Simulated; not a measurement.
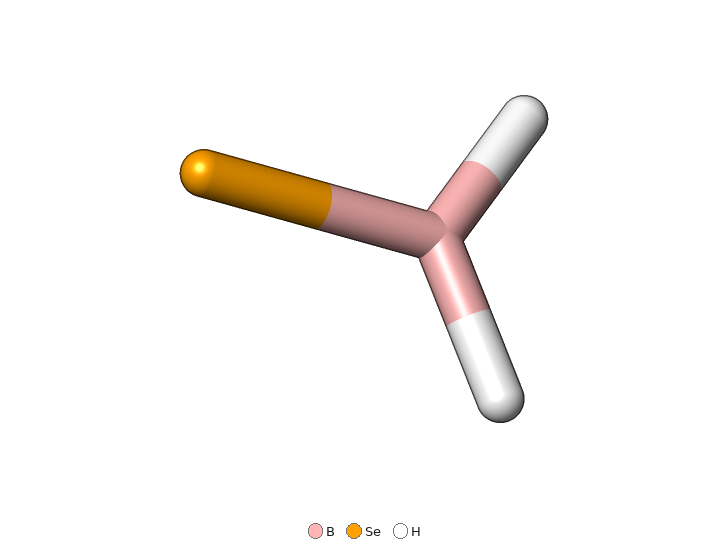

(Drawn from a calculation with the program.)

The picture shows a molecular structure as a stick model. Every bond is drawn as one stick, whatever its order.

The species is neutral and a spin doublet.

### What is the molecular formula?

BH₂Se, 4 atoms: 1 boron, 2 hydrogen and 1 selenium.

### Give the symmetry (Schoenflies symbol).

C2v.

### How many bonds of each kind are drawn?

2 B–H, 1 B–Se. Sticks follow a distance rule.

### How many atoms are distinct by symmetry?

3: 1 B, 1 Se, 2 H.

Timing: the run behind this (4 atoms in its input) took 6 s of wall time on 2 threads of Arm Neoverse V1. The host was shared, and the program was a development build.
